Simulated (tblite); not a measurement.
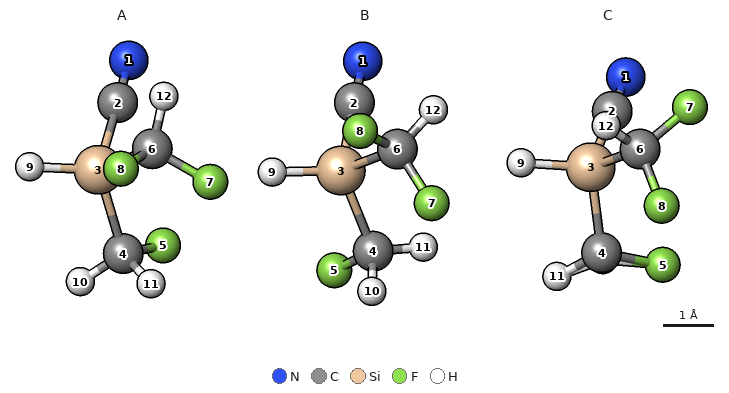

3 geometries from one relaxation of C₃H₄F₃NSi, in shuffled order. Style: ball-and-stick. Shown from a free direction.

All numbers below come from GFN2-xTB geometry optimisation, gas phase in tblite 0.8.0. 

Put them in the order of the run, from the start to the converged end.

C, A, B. They are steps 0, 128, 204, at +11247.8 kJ/mol, +9.10 kJ/mol relative to the last. The atom that moves furthest after the best rigid fit is H11 (2.31 Å). By element the largest moves are H 2.31 Å, F 2.10 Å, N 0.54 Å, C 0.39 Å, Si 0.16 Å. Among the contacts that change: C4–H10 0.298 → 1.095 Å, H10–H11 1.019 → 1.775 Å, F5–H10 1.305 → 1.989 Å, Si3–C6 1.854 → 1.949 Å. Among the angles between lasting bonds that change: F5–C4–H10 54.4° → 106.6°, H10–C4–H11 59.9° → 108.3°, Si3–C4–H10 135.9° → 112.1°. Among other motions, groups turn about Si3–C6 by about 120°. Over 204 geometry steps the energy falls by 11247.8 kJ/mol. Cost: 4.2 s on 1 thread of Intel(R) Xeon(R) Processor @ 2.50GHz, on a shared host.
